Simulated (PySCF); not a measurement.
# CAlF₃O (Al(CO)F3): what the fields show

Input

```
{"job": {"kind": "uv", "xc": "B3LYP", "basis": "def2-SVPD", "ip": false, "nstates": 15}, "charge": 0, "multiplicity": 1}
Al    -0.050789    -0.000624    -0.819883
C      0.112662    -0.005107     1.352137
O      0.153341     0.002086     2.470105
F      1.566575     0.015203    -1.176275
F     -0.901043     1.419595    -0.901154
F     -0.880737    -1.431152    -0.924920
```

Command:

```sh
OMP_NUM_THREADS=1 python probes_run.py task.json out
```

Geometry: PBE0-D3(BJ)/def2-SVP.

The calculation used B3LYP/def2-SVPD, SCF density, gas phase in PySCF 2.14.0.

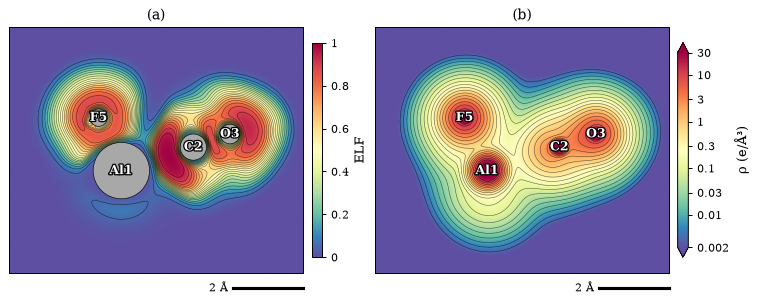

Figure 1. (a) ELF; (b) total electron density on the plane of atoms C2, Al1 and F5. Grey discs cover the atomic cores in the ELF map.

Describe what can be read from this map.

Answer. The section cuts through Al, C, O and F sites. C–O (1.12 Å): the density is about 4.2 e/Å³ at the midpoint; the ELF peaks at about 0.85 between the atoms: a multiple bond. Al–F (1.66 Å): ρ is about 0.82 e/Å³ halfway; the ELF peaks at about 0.85 in the valence shell of F, 0.5 Å from its nucleus, and is about 0.30 at the midpoint. C–Al (2.18 Å): the density is about 0.39 e/Å³ at the midpoint; the ELF peaks at about 1 in the valence shell of C, 0.7 Å from its nucleus, and is about 0.85 at the midpoint. The ELF also peaks beside O3 and F5, away from the bonds: lone-pair regions.

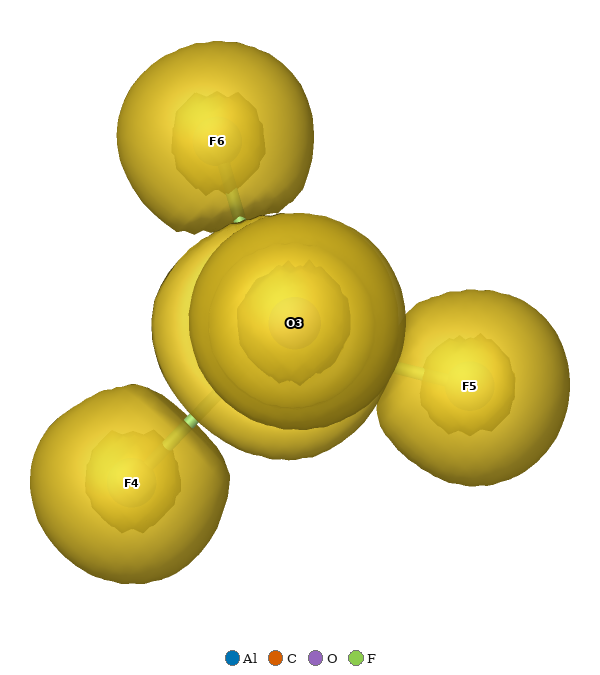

Figure 2. Isosurface of the ELF at 0.75 (yellow), seen at an oblique angle. Only the valence region is drawn (cores and ρ < 0.01 e/Å³ removed).

Describe the localisation domains.

Answer. The ELF exceeds this value in one lobe of the valence shell of C pointing towards Al (polar bonds), one region on O in which the atom's valence shell and bonds are merged and three regions wrapped around F (the valence shell of each).

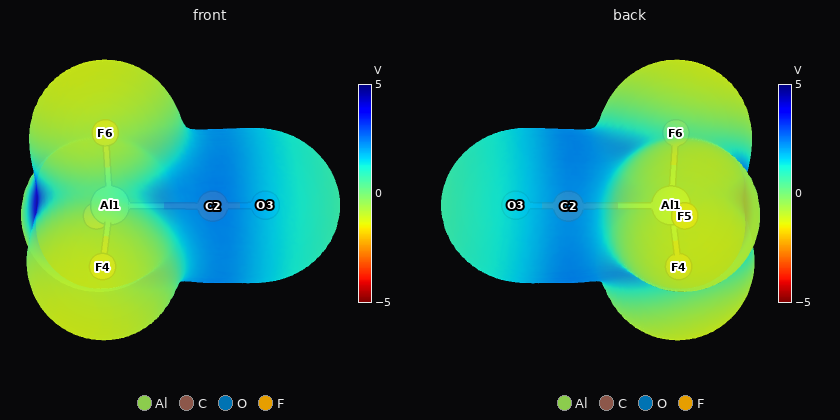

Figure 3. The electrostatic potential painted on the density surface at 0.002 e/bohr³, seen from the front and from behind; red is negative and blue positive.

Which sites attract a positive test charge, and which a negative one?

Answer. A positive charge is drawn to the negative regions and a negative charge to the positive ones. The most negative region (about −1.2 V, or −28 kcal/mol for a unit charge) lies over F4, F5 and F6, the most positive (about +4.0 V, or +92 kcal/mol for a unit charge) over Al1.

What dipole moment does the calculation give?

Answer. Its dipole moment is 3.27 D.

The TDDFT B3LYP/def2-SVPD run behind this (6 atoms in its input) took 14 s of wall time on one thread (processor not recorded).
